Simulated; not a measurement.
## Twisted h-SiC/h-AlN monolayer on bilayer, 46.83° (114 atoms): a reference run and its variants

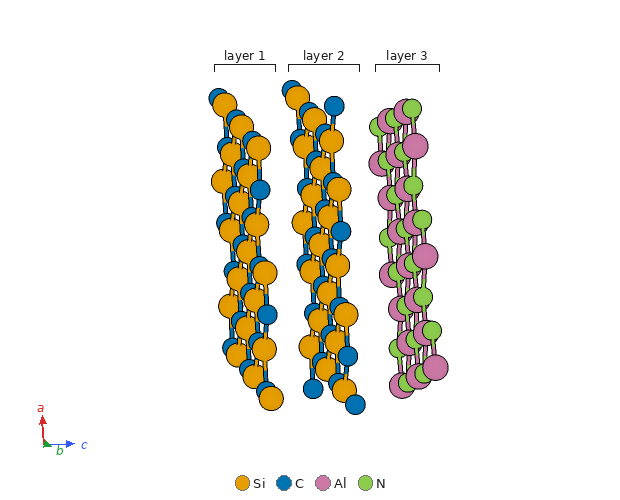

The cell (silicon orange, carbon blue, aluminium pink, nitrogen green). Bonds to atoms that aren't drawn are left out. Some periodic images of atoms are drawn too.

The cell holds 114 atoms: 38 Si, 38 C, 19 Al and 19 N. Its edges and angles: a = 13.578 Å, b = 13.578 Å, c = 18.580 Å, α = 90.0°, β = 90.0°, γ = 120.0°. It derives from SiC and AlN. h-SiC (a = 3.1 Å) under h-AlN (a = 3.13 Å), monolayer on bilayer, commensurate cell of 19 unit cells a layer, twist 46.83 deg, both strained to the mean lattice constant; facing planes 3.19, 3.39 Å apart; 12 Å of vacuum; layers as built, displaced by a Gaussian of 0.01 Å. Regions: layer 1, 38 atoms (19 Si and 19 C); layer 2, 38 atoms (19 Si and 19 C); layer 3, 38 atoms (19 Al and 19 N). Vacuum lies along c.

Geometry: as built.

Reference run: Kohn-Sham DFT, PBE+D3(BJ), PAW (set soft_2), plane waves, cutoff 420 eV, Γ point, gaussian smearing of 0.025 eV.

```
r.m.s. force component                           : 0.3231 eV/Å
gap (highest filled to lowest empty level) : 2.353 eV
SCF cycles                                       : 9
time                                             : 26 s on 8 threads of Arm Neoverse V2, shared host
```

**Question.** The same geometry is run again with each of these changes. How far do the results move, and how long does each run take?
- functional r2SCAN+D3(BJ) (500 eV)
- support functions medium
- rPW86 exchange with PBE correlation+rVV10
- isolated slab (cell lengthened by the program)
- cutoff 200 eV
- cutoff 350 eV
- own harder PAW set (900 eV)
- functional revPBE+D3(BJ)

Differences are against the plane-wave reference (Kohn-Sham DFT, PBE+D3(BJ), PAW (set soft_2), plane waves), whose r.m.s. force component is 0.323 eV/Å. Energies are set beside the reference only for runs with its functional, potentials and electron count. Times are for 8 threads of Arm Neoverse V2, shared host. The reference's time includes ELF and grids, which some other runs skip.

| run | Δ force, r.m.s. (meV/Å) | share of r.m.s. force (%) | Δ energy (meV/atom) | Δ gap (eV) | cycles | time | host memory (GiB) |
| --- | --- | --- | --- | --- | --- | --- | --- |
| reference | - | - | - | - | 9 | 26 s | 3.3 |
| functional r2SCAN+D3(BJ) (500 eV) | 35.8 | 11.1 | - | 0.301 | 9 | 60 s | 7.9 |
| support functions medium | 0.229 | 0.0709 | -2.18 | 1.0e-4 | 15 | 2.7 min | 5.8 |
| rPW86 exchange with PBE correlation+rVV10 | 63.0 | 19.5 | - | 0.0085 | 9 | 39 s | 4.5 |
| isolated slab (cell lengthened by the program) | 7.51 | 2.32 | 0.787 | -0.0275 | 9 | 59 s | 6.2 |
| cutoff 200 eV | 33.4 | 10.3 | 1178 | -0.0857 | 11 | 12 s | 1.3 |
| cutoff 350 eV | 1.81 | 0.560 | 20.2 | -2.0e-4 | 9 | 21 s | 2.7 |
| own harder PAW set (900 eV) | 0.772 | 0.239 | - | -0.003 | 12 | 1.9 min | 10 |
| functional revPBE+D3(BJ) | 30.7 | 9.49 | - | 0.0148 | 9 | 25 s | 3.3 |

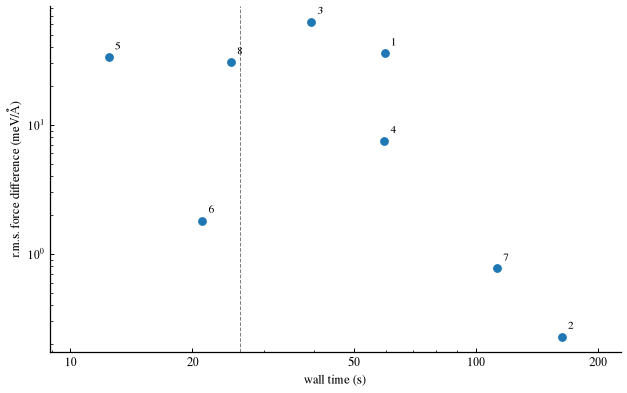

Force difference from the reference against wall time; the dashed line marks the reference's time. Points: 1 functional r2SCAN+D3(BJ) (500 eV); 2 support functions medium; 3 rPW86 exchange with PBE correlation+rVV10; 4 isolated slab (cell lengthened by the program); 5 cutoff 200 eV; 6 cutoff 350 eV; 7 own harder PAW set (900 eV); 8 functional revPBE+D3(BJ).

Among the changes of functional, dispersion, potentials or spin set against this reference, rPW86 exchange with PBE correlation+rVV10 moves the forces most, by 63 meV/Å r.m.s. (19 %). Among numerical settings the force difference runs from 0.23 meV/Å (support functions medium) to 33 meV/Å (cutoff 200 eV). At 114 atoms the run with support functions medium takes roughly 6.2 times the time of plane waves (whose run also made extra analyses, so the like-for-like ratio is larger), in 15 SCF cycles against 9. Differences between support functions and plane waves include what basis error the plane-wave run still has. The slab bears a dipole and has periodic images along its normal, so a spurious field crosses the vacuum.

[Logs are printed without paths, hosts, clocks, repeated set-up lines and the standing remarks that a program may print on its own settings, such as how far it seeks lower states.]

[Hosts, paths, dates, database ids (printed as entryN), source tags and the programs' standing remarks are cut or masked in the printed files.]
